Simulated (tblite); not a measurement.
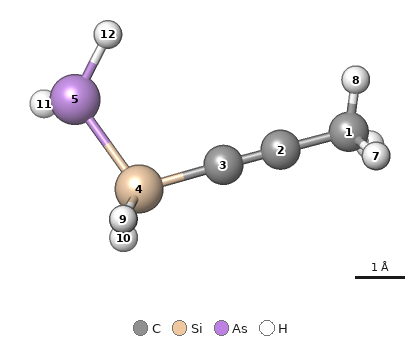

The starting structure (ball-and-stick view, seen at a tilt; atoms are numbered from 1 in the order of the input). Bond lengths as drawn: As–H 1.54 to 1.55 Å, As–Si 2.30 Å, C–C 1.23 to 1.46 Å, C–H 1.10 to 1.12 Å, C–Si 1.82 Å and H–Si 1.47 to 1.48 Å.

## Geometry relaxation, with input and output: C3H7AsSi (part 1 of 4)

The run: geometry relaxation of C3H7AsSi, SMILES CC#C[SiH2][AsH2]. Method and program: GFN2-xTB, R-SCC (tblite 0.8.0).

The input (script.py):
```python
import json
import numpy as np
from tblite.interface import Calculator
from rdkit import Chem
from rdkit.Chem import AllChem
from scipy.optimize import minimize

m = Chem.AddHs(Chem.MolFromSmiles('CC#C[SiH2][AsH2]'))
AllChem.EmbedMolecule(m, randomSeed=2013)
symbols = [a.GetSymbol() for a in m.GetAtoms()]
numbers = np.array([a.GetAtomicNum() for a in m.GetAtoms()])
positions = m.GetConformer().GetPositions() / 0.5291772

calc = Calculator("GFN2-xTB", numbers, positions, charge=0, uhf=0)
calc.set("verbosity", 0)
calc.set("accuracy", 0.1)
last, frames, energies, grads = [None], [], [], []

def fun(x):
    calc.update(x.reshape(-1, 3))
    last[0] = calc.singlepoint(last[0])
    return float(last[0].get('energy')), last[0].get('gradient').ravel()

def show(x):
    e, g = fun(x)
    frames.append(x.reshape(-1, 3).tolist())
    energies.append(e)
    grads.append(g.reshape(-1, 3).tolist())
    print(f"{len(energies) - 1:4d} {e:16.9f} {np.abs(g).max():12.3e} {np.linalg.norm(g):12.3e}")

print("step      energy/Eh       max grad     grad norm")
show(positions.ravel())
opt = minimize(fun, positions.ravel(), jac=True, method="BFGS", callback=show, options={"gtol": 0.0001, "maxiter": 500})
print("converged:", opt.success, "-", opt.message)
fun(opt.x)
res = last[0]
final = opt.x.reshape(-1, 3)
print("final geometry (angstrom)")
for s, p in zip(symbols, final * 0.529177210903):
    print(f"{s:<2} {p[0]:12.6f} {p[1]:12.6f} {p[2]:12.6f}")
print(f"E(total): {res.get('energy') * 27.211386:.8f} eV")
eps = np.atleast_2d(res.get("orbital-energies")) * 27.211386
occ = np.atleast_2d(res.get("orbital-occupations"))
filled = occ.sum(axis=0) if eps.shape[0] == 1 else occ[0]
homo = np.nonzero(filled > 0.5)[0].max()
print("  MO   occupation   energy/eV")
for i in range(max(0, homo - 4), min(eps.shape[1], homo + 5)):
    print(f"{i + 1:4d} {filled[i]:10.4f} {eps[0, i]:12.4f}")
mu = res.get("dipole") * 2.541746
print(f"|mu|: {np.linalg.norm(mu):.4f} D, components " + " ".join(f"{c:.4f}" for c in mu))
q = res.get("charges")
print("Charges:", " ".join(f"{s}{i + 1}={c:+.4f}" for i, (s, c) in enumerate(zip(symbols, q))))
out = {k: np.asarray(res.get(k)).tolist() for k in ("energy", "gradient", "charges", "dipole", "orbital-energies", "orbital-occupations")}
out.update(symbols=symbols, positions=(positions * 0.529177210903).tolist(), final=final.tolist(), frames=frames, step_energies=energies, grads=grads, success=bool(opt.success))
json.dump(out, open("results.json", "w"))
```

Machine: 1 thread of Arm Neoverse V1, 24 GiB of memory available, shared host.

Launched with:
```bash
python script.py
```

Log:
```
step      energy/Eh       max grad     grad norm
   0    -13.980977654    4.760e-02    8.829e-02
   1    -13.985355994    5.333e-02    9.594e-02
   2    -13.993023345    3.729e-02    7.810e-02
   3    -14.003628556    2.107e-02    5.263e-02
   4    -14.007768881    1.989e-02    4.880e-02
   5    -14.010650883    1.818e-02    4.185e-02
   6    -14.013694632    1.350e-02    3.242e-02
   7    -14.015043540    1.158e-02    2.568e-02
   8    -14.015918839    7.426e-03    1.988e-02
   9    -14.016421675    6.366e-03    1.519e-02
  10    -14.016740729    5.329e-03    1.135e-02
  11    -14.016906259    3.834e-03    1.029e-02
  12    -14.017117524    4.401e-03    1.069e-02
  13    -14.017310837    4.244e-03    1.073e-02
  14    -14.017476292    3.409e-03    9.797e-03
  15    -14.017633579    3.262e-03    9.479e-03
  16    -14.017809800    3.977e-03    1.002e-02
  17    -14.017974416    3.577e-03    9.360e-03
  18    -14.018090894    3.298e-03    6.813e-03
  19    -14.018150509    1.669e-03    4.696e-03
  20    -14.018183288    2.145e-03    4.023e-03
  21    -14.018211186    2.035e-03    3.940e-03
  22    -14.018239166    2.092e-03    4.038e-03
  23    -14.018269711    1.858e-03    4.212e-03
  24    -14.018302004    2.047e-03    4.131e-03
  25    -14.018327912    1.384e-03    3.427e-03
  26    -14.018343724    9.907e-04    2.673e-03
  27    -14.018355179    1.133e-03    2.597e-03
  28    -14.018369242    1.192e-03    3.165e-03
  29    -14.018390242    1.523e-03    3.889e-03
  30    -14.018414779    1.613e-03    3.784e-03
  31    -14.018432921    1.605e-03    2.691e-03
  32    -14.018442381    1.013e-03    1.934e-03
  33    -14.018448379    8.345e-04    1.854e-03
  34    -14.018454408    8.692e-04    1.967e-03
  35    -14.018461432    9.184e-04    2.019e-03
  36    -14.018468502    9.771e-04    1.877e-03
  37    -14.018473962    6.336e-04    1.565e-03
  38    -14.018477460    4.836e-04    1.281e-03
  39    -14.018480071    3.976e-04    1.223e-03
  40    -14.018483147    5.935e-04    1.462e-03
  41    -14.018488048    7.584e-04    1.960e-03
  42    -14.018495961    9.391e-04    2.530e-03
  43    -14.018508326    1.168e-03    2.986e-03
  44    -14.018524593    1.304e-03    3.094e-03
  45    -14.018539010    1.143e-03    2.809e-03
  46    -14.018553605    1.002e-03    2.655e-03
  47    -14.018566286    1.065e-03    2.845e-03
  48    -14.018581796    1.098e-03    3.201e-03
  49    -14.018602128    1.445e-03    3.533e-03
  50    -14.018626194    1.465e-03    3.580e-03
  51    -14.018647628    1.443e-03    3.224e-03
  52    -14.018663683    1.320e-03    2.831e-03
  53    -14.018677398    1.215e-03    2.759e-03
  54    -14.018692449    1.251e-03    2.968e-03
  55    -14.018709015    1.067e-03    2.997e-03
  56    -14.018722229    1.118e-03    2.363e-03
  57    -14.018729191    9.161e-04    1.631e-03
  58    -14.018733250    6.027e-04    1.490e-03
  59    -14.018737865    7.226e-04    1.770e-03
  60    -14.018744303    9.872e-04    2.100e-03
  61    -14.018751202    8.602e-04    1.953e-03
  62    -14.018756115    6.270e-04    1.449e-03
  63    -14.018759354    5.259e-04    1.328e-03
  64    -14.018763030    5.987e-04    1.669e-03
  65    -14.018768856    1.008e-03    2.171e-03
  66    -14.018777487    1.179e-03    2.379e-03
  67    -14.018784848    8.117e-04    1.780e-03
  68    -14.018788527    4.630e-04    1.066e-03
  69    -14.018790364    3.570e-04    1.004e-03
  70    -14.018792378    5.446e-04    1.281e-03
  71    -14.018795740    8.241e-04    1.638e-03
  72    -14.018801226    1.003e-03    1.909e-03
  73    -14.018808799    8.849e-04    1.791e-03
  74    -14.018812802    5.142e-04    1.248e-03
  75    -14.018815060    4.089e-04    8.770e-04
  76    -14.018816418    3.476e-04    9.375e-04
  77    -14.018818323    5.639e-04    1.184e-03
  78    -14.018821401    7.056e-04    1.439e-03
  79    -14.018826428    7.775e-04    1.815e-03
  80    -14.018834481    9.887e-04    2.229e-03
  81    -14.018846756    1.198e-03    2.894e-03
  82    -14.018864466    1.481e-03    3.570e-03
  83    -14.018887766    1.921e-03    3.979e-03
  84    -14.018919056    2.041e-03    4.082e-03
  85    -14.018934045    1.998e-03    4.629e-03
  86    -14.018957834    1.408e-03    3.688e-03
  87    -14.018986159    1.389e-03    3.203e-03
  88    -14.019004617    1.283e-03    3.035e-03
  89    -14.019032490    1.062e-03    2.808e-03
  90    -14.019055337    1.186e-03    3.306e-03
  91    -14.019073019    1.534e-03    3.295e-03
  92    -14.019100423    2.069e-03    4.087e-03
  93    -14.019141192    2.061e-03    4.436e-03
  94    -14.019184930    2.327e-03    5.262e-03
  95    -14.019228576    1.391e-03    3.070e-03
  96    -14.019266989    7.723e-04    2.104e-03
  97    -14.019292609    6.493e-04    1.447e-03
  98    -14.019296475    5.392e-04    1.246e-03
  99    -14.019300281    4.546e-04    8.600e-04
 100    -14.019301964    3.870e-04    8.013e-04
 101    -14.019304797    3.559e-04    8.041e-04
 102    -14.019309398    3.976e-04    9.248e-04
 103    -14.019315865    4.543e-04    1.137e-03
 104    -14.019319210    7.565e-04    1.559e-03
 105    -14.019323736    5.661e-04    1.146e-03
 106    -14.019326575    5.281e-04    9.943e-04
 107    -14.019328920    4.220e-04    8.640e-04
 108    -14.019330820    3.104e-04    7.868e-04
 109    -14.019333293    2.815e-04    6.845e-04
 110    -14.019335134    2.020e-04    5.444e-04
 111    -14.019336117    2.289e-04    4.211e-04
 112    -14.019336532    2.160e-04    4.141e-04
 113    -14.019336955    1.929e-04    4.720e-04
 114    -14.019337640    2.178e-04    5.259e-04
 115    -14.019338758    2.966e-04    6.432e-04
 116    -14.019340520    2.832e-04    6.325e-04
 117    -14.019342991    4.478e-04    8.599e-04
 118    -14.019345545    3.009e-04    5.305e-04
 119    -14.019349052    4.892e-04    7.327e-04
 120    -14.019352244    1.959e-04    4.211e-04
 121    -14.019352891    1.545e-04    3.215e-04
 122    -14.019353090    9.608e-05    2.434e-04
converged: True - Optimization terminated successfully.
final geometry (angstrom)
C      2.499517     0.839157    -0.315315
C      1.268715     0.185067     0.069772
C      0.254308    -0.376274     0.401305
Si    -1.361843    -1.150611     0.849377
As    -3.188979    -0.099554    -0.153870
H      2.948906     0.316883    -1.159981
H      3.201889     0.833625     0.518246
H      2.299871     1.871500    -0.603370
H     -1.478353    -1.086519     2.317983
H     -1.292335    -2.564949     0.437922
H     -2.494550    -0.035602    -1.483639
H     -2.657147     1.267277     0.169095
E(total): -381.48602840 eV
  MO   occupation   energy/eV
  10     2.0000     -11.5117
  11     2.0000     -11.1288
  12     2.0000     -10.9722
  13     2.0000     -10.8245
  14     2.0000      -9.7863
  15     0.0000      -5.4751
  16     0.0000      -5.4605
  17     0.0000      -4.7458
  18     0.0000      -4.6328
|mu|: 1.4659 D, components 1.3776 0.4520 -0.2166
Charges: C1=-0.0885 C2=-0.0217 C3=-0.1556 Si4=+0.4434 As5=-0.0081 H6=+0.0559 H7=+0.0556 H8=+0.0552 H9=-0.1111 H10=-0.1108 H11=-0.0571 H12=-0.0572
```

Trajectory as extended XYZ (Å, eV, eV/Å), 66 of the 123 frames kept, from step=0 to step=122:
```
12
Properties=species:S:1:pos:R:3:forces:R:3 step=0 energy=-380.44178
C     2.6481    0.8565   -0.2457    0.2442   0.0541   0.4901
C     1.3732    0.2293    0.1093   -0.9527  -0.5324   0.1210
C     0.3078   -0.3067    0.3911    2.4477   0.9707  -0.4317
Si   -1.2585   -1.1277    0.8175   -0.2983  -0.3061  -0.6273
As   -3.0107    0.0945   -0.0462   -1.9305  -0.0545   1.6501
H     3.1360    0.3432   -1.1046   -0.3664   0.2491   0.6800
H     3.3250    0.8554    0.6513   -0.4813  -0.2704  -0.7886
H     2.5172    1.9195   -0.4984   -0.1664  -0.3387  -0.0824
H    -1.4119   -1.2765    2.2703   -0.0116   0.1705   0.0696
H    -1.3183   -2.4998    0.2655    0.0884   0.1197  -0.0067
H    -3.6175   -0.6686   -1.2515    0.9852   0.7411  -0.1980
H    -2.6905    1.5808   -0.3110    0.4418  -0.8030  -0.8760
12
Properties=species:S:1:pos:R:3:forces:R:3 step=2 energy=-380.76956
C     2.6516    0.8572   -0.2322   -0.2821   0.1205  -0.1905
C     1.3769    0.2296    0.1045    1.9178   0.9294  -0.5567
C     0.3467   -0.2951    0.3872   -1.6161  -1.0434   0.5552
Si   -1.2633   -1.1335    0.7983    0.2921   0.4041  -0.3528
As   -3.0690    0.0931    0.0036   -1.4964   0.0235   1.2518
H     3.1253    0.3502   -1.0846   -0.1502   0.0422   0.3210
H     3.3119    0.8472    0.6297    0.1050  -0.2122   0.0724
H     2.5120    1.9096   -0.5008   -0.1560  -0.1311  -0.0475
H    -1.4120   -1.2712    2.2715    0.0544   0.1625  -0.2130
H    -1.3154   -2.4968    0.2649    0.0999  -0.0834  -0.1110
H    -3.5874   -0.6459   -1.2572    0.8882   0.6780  -0.0503
H    -2.6772    1.5558   -0.3375    0.3435  -0.8901  -0.6786
12
Properties=species:S:1:pos:R:3:forces:R:3 step=4 energy=-381.17081
C     2.6484    0.8685   -0.2256   -0.0076   0.2029  -0.3335
C     1.4097    0.2424    0.0884   -0.8834  -0.4114   0.2893
C     0.3775   -0.3020    0.3933   -0.5247  -0.3162   0.0305
Si   -1.2630   -1.1215    0.7583   -0.0933   0.6288   0.3109
As   -3.2215    0.0931    0.1308   -0.0344   0.1410  -0.1958
H     3.1062    0.3592   -1.0466    0.3619  -0.3727  -0.6156
H     3.3036    0.8257    0.6090    0.6152  -0.0005   0.8083
H     2.4968    1.8940   -0.5074   -0.1119   0.5698  -0.1062
H    -1.4086   -1.2555    2.2601    0.1597   0.1182  -0.4955
H    -1.3062   -2.4970    0.2578    0.0972  -0.0603  -0.1755
H    -3.4999   -0.5785   -1.2640    0.4902   0.5233   0.5001
H    -2.6429    1.4716   -0.4067   -0.0689  -1.0228  -0.0171
12
Properties=species:S:1:pos:R:3:forces:R:3 step=6 energy=-381.33206
C     2.6477    0.8775   -0.2311    0.1003  -0.2687   0.2078
C     1.3938    0.2347    0.0920   -0.4287  -0.1598   0.1690
C     0.3629   -0.3207    0.3977    0.3092   0.2304  -0.2293
Si   -1.2730   -1.0915    0.7547   -0.6944  -0.1025   0.1323
As   -3.2852    0.0997    0.1731    0.5099   0.0598  -0.5277
H     3.1137    0.3472   -1.0574    0.0661  -0.0043  -0.1442
H     3.3231    0.8173    0.6306   -0.1338   0.1381  -0.1312
H     2.4851    1.9133   -0.5150    0.0110   0.0796   0.0433
H    -1.3993   -1.2428    2.2329    0.1324   0.0896  -0.1535
H    -1.2975   -2.4960    0.2471    0.0594   0.3527  -0.0526
H    -3.4390   -0.5241   -1.2411    0.2099   0.2763   0.4862
H    -2.6323    1.3853   -0.4359   -0.1412  -0.6913   0.1998
12
Properties=species:S:1:pos:R:3:forces:R:3 step=8 energy=-381.39258
C     2.6487    0.8720   -0.2298   -0.0481  -0.1324   0.0876
C     1.3805    0.2305    0.0980    0.2584   0.1479  -0.0429
C     0.3514   -0.3268    0.3939   -0.0801   0.0891  -0.1210
Si   -1.3007   -1.0804    0.7591   -0.2809  -0.1226  -0.2074
As   -3.2840    0.1041    0.1652    0.2316  -0.1132   0.0046
H     3.1202    0.3416   -1.0693   -0.1331   0.1720   0.2022
H     3.3284    0.8205    0.6384   -0.2918   0.0997  -0.3360
H     2.4819    1.9230   -0.5152    0.0746  -0.3818   0.1485
H    -1.3903   -1.2348    2.2170    0.0578   0.0589   0.1875
H    -1.2921   -2.4821    0.2404    0.0010   0.3463  -0.0421
H    -3.4097   -0.4948   -1.2133    0.1146   0.0152   0.0671
H    -2.6341    1.3272   -0.4369    0.0962  -0.1791   0.0519
12
Properties=species:S:1:pos:R:3:forces:R:3 step=9 energy=-381.40626
C     2.6482    0.8687   -0.2280   -0.1139  -0.0486  -0.0219
C     1.3801    0.2311    0.0991    0.2052   0.1015  -0.0379
C     0.3498   -0.3257    0.3905   -0.2550   0.0191  -0.0817
Si   -1.3121   -1.0800    0.7564    0.0047   0.0146  -0.1618
As   -3.2810    0.1033    0.1644    0.0972  -0.1500   0.1575
H     3.1193    0.3434   -1.0683   -0.1101   0.1196   0.1609
H     3.3246    0.8227    0.6344   -0.1697   0.0623  -0.1754
H     2.4823    1.9186   -0.5128    0.0554  -0.3273   0.1267
H    -1.3872   -1.2319    2.2164    0.0416   0.0565   0.1701
H    -1.2908   -2.4731    0.2381   -0.0162   0.2358  -0.0776
H    -3.4005   -0.4873   -1.2058    0.0825  -0.0680  -0.0645
H    -2.6327    1.3102   -0.4368    0.1783  -0.0155   0.0055
12
Properties=species:S:1:pos:R:3:forces:R:3 step=11 energy=-381.41945
C     2.6440    0.8642   -0.2270   -0.1140  -0.0354  -0.0353
C     1.3810    0.2320    0.0999   -0.1458  -0.0871   0.0301
C     0.3449   -0.3213    0.3835   -0.1880   0.0563  -0.0940
Si   -1.3200   -1.0786    0.7501    0.1971   0.1506   0.0818
As   -3.2774    0.0975    0.1704    0.0062  -0.0876   0.1072
H     3.1150    0.3482   -1.0624   -0.0111  -0.0413  -0.0397
H     3.3164    0.8261    0.6260    0.0312   0.0035   0.1003
H     2.4839    1.9055   -0.5071   -0.0303   0.0009   0.0224
H    -1.3833   -1.2272    2.2208    0.0403   0.0604   0.0156
H    -1.2904   -2.4586    0.2329   -0.0219   0.0513  -0.1340
H    -3.3895   -0.4835   -1.2025    0.0507  -0.1087  -0.0813
H    -2.6246    1.2958   -0.4371    0.1857   0.0370   0.0270
12
Properties=species:S:1:pos:R:3:forces:R:3 step=13 energy=-381.43046
C     2.6340    0.8568   -0.2269    0.0447  -0.0362   0.0853
C     1.3737    0.2281    0.1023   -0.1691  -0.0874  -0.0039
C     0.3280   -0.3137    0.3709    0.0774   0.1504  -0.1031
Si   -1.3177   -1.0692    0.7507   -0.0055  -0.0240   0.2182
As   -3.2709    0.0875    0.1792   -0.0500   0.0471  -0.0624
H     3.1107    0.3495   -1.0606   -0.0002  -0.1267  -0.1021
H     3.3102    0.8297    0.6244    0.0181  -0.0678   0.1211
H     2.4831    1.8948   -0.5007   -0.1210   0.2020  -0.0598
H    -1.3768   -1.2191    2.2255    0.0530   0.0508  -0.0473
H    -1.2912   -2.4413    0.2197   -0.0153  -0.0071  -0.1192
H    -3.3766   -0.4870   -1.2029    0.0421  -0.1026  -0.0060
H    -2.6064    1.2840   -0.4340    0.1255   0.0014   0.0792
12
Properties=species:S:1:pos:R:3:forces:R:3 step=15 energy=-381.43924
C     2.6272    0.8499   -0.2243    0.1218   0.0895   0.0106
C     1.3648    0.2235    0.1027    0.1282   0.0748  -0.0855
C     0.3105   -0.3027    0.3564    0.0512   0.0927  -0.0335
Si   -1.3165   -1.0624    0.7613   -0.1632  -0.1677   0.0692
As   -3.2659    0.0814    0.1819   -0.0952   0.1162  -0.1241
H     3.1067    0.3445   -1.0637   -0.0645  -0.0629   0.0348
H     3.3059    0.8295    0.6295   -0.0561  -0.1061   0.0306
H     2.4767    1.8938   -0.4974   -0.1061   0.0386  -0.0332
H    -1.3682   -1.2098    2.2282    0.0592   0.0172   0.0682
H    -1.2928   -2.4260    0.2024   -0.0088   0.0051  -0.0581
H    -3.3639   -0.4958   -1.2031    0.0506  -0.0825   0.0359
H    -2.5846    1.2740   -0.4264    0.0828  -0.0148   0.0852
12
Properties=species:S:1:pos:R:3:forces:R:3 step=17 energy=-381.44852
C     2.6259    0.8478   -0.2217    0.0211   0.1177  -0.0889
C     1.3604    0.2218    0.0987    0.1527   0.1153  -0.0716
C     0.2939   -0.2849    0.3384   -0.0695  -0.0159   0.0588
Si   -1.3222   -1.0630    0.7762   -0.0634  -0.0464  -0.1799
As   -3.2673    0.0811    0.1792   -0.0772   0.1023  -0.0986
H     3.0985    0.3354   -1.0649   -0.0539   0.0355   0.1255
H     3.2984    0.8228    0.6377   -0.0580  -0.0789  -0.0352
H     2.4636    1.8949   -0.4958   -0.0066  -0.1116   0.0045
H    -1.3551   -1.1985    2.2358    0.0577  -0.0303   0.1840
H    -1.2951   -2.4096    0.1796   -0.0044  -0.0288   0.0027
H    -3.3464   -0.5106   -1.2020    0.0549  -0.0445   0.0444
H    -2.5546    1.2627   -0.4136    0.0468  -0.0142   0.0543
```

Timing: the tblite run behind this (12 atoms in its input) took 1.4 s of wall time on one thread of Arm Neoverse V1. The machine was shared with other jobs.
